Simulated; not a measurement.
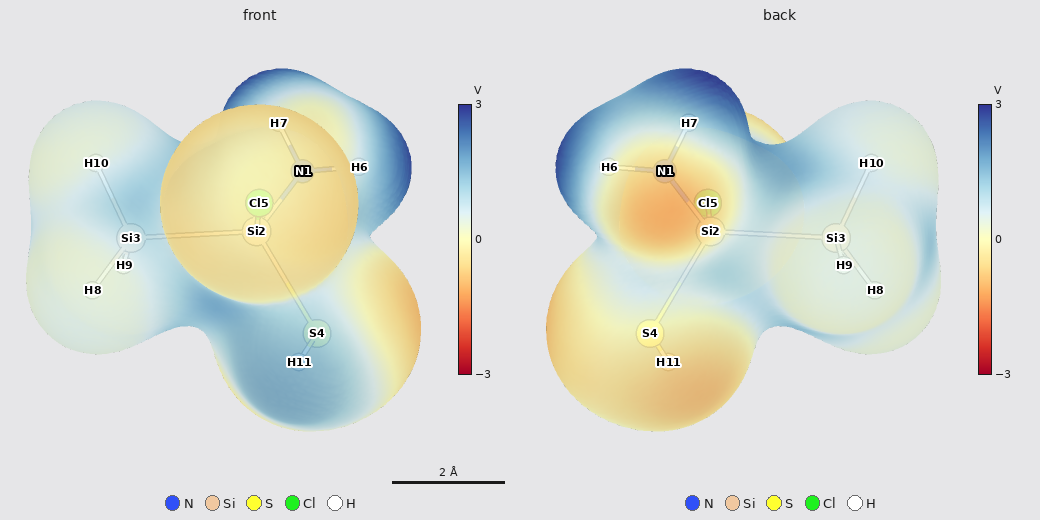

The picture shows: ClH6NSSi2 (SMILES N[Si]([SiH3])(S)Cl). The electrostatic potential painted on the density surface at 0.004 e/bohr³, seen from the front and from behind; red is negative and blue positive.

All numbers below come from RKS PBE0-D4/6-31G* in the program.

Input

```
crystal:
  periodic: [false, false, false]
  atoms:
    - { symbol: "N", position_ang: [-1.0214, 1.5729, -0.1324] }
    - { symbol: Si, position_ang: [-0.2088, 0.1912, -0.5034] }
    - { symbol: Si, position_ang: [1.3774, -0.407, 1.0328] }
    - { symbol: S, position_ang: [-1.6851, -1.258, -0.6379] }
    - { symbol: Cl, position_ang: [0.5978, 0.4029, -2.3889] }
    - { symbol: H, position_ang: [-1.5791, 1.9066, -0.9843] }
    - { symbol: H, position_ang: [-1.7624, 1.3959, 0.5446] }
    - { symbol: H, position_ang: [2.0531, -1.7045, 0.6782] }
    - { symbol: H, position_ang: [0.8139, -0.5314, 2.4457] }
    - { symbol: H, position_ang: [2.5061, 0.6007, 1.151] }
    - { symbol: H, position_ang: [-1.026, -2.2264, -1.1847] }
basis:
  gaussian: { orbitals: "6-31G*" }
hamiltonian:
  xc: pbe0
  dispersion: d4
relax:
  f_tol: 0.015
  max_steps: 40
output:
  orbitals: {}
```

Run with:

```sh
dft run input.yaml --threads 2 --pin off --max-ram 3072MiB --backend cpu --events-out ev --progress --plain --runs-dir out
```

The fields are those of the run's last geometry, not of the input's.

> Which sites attract a positive test charge, and which a negative one?

A positive charge is drawn to the negative regions and a negative charge to the positive ones. The most negative region (about −1.1 V) lies over N1, the most positive (about +2.8 V) over H6 and H7. N1 is a likely acceptor of a hydrogen bond.

Cost: the PBE0-D4/6-31G* relaxation behind this (11 atoms in its input) took 2.2 min of wall time on 2 threads of Arm Neoverse V2, with a peak memory of 0.25 GiB. The host was shared, so the time is rough. The program was a development build.
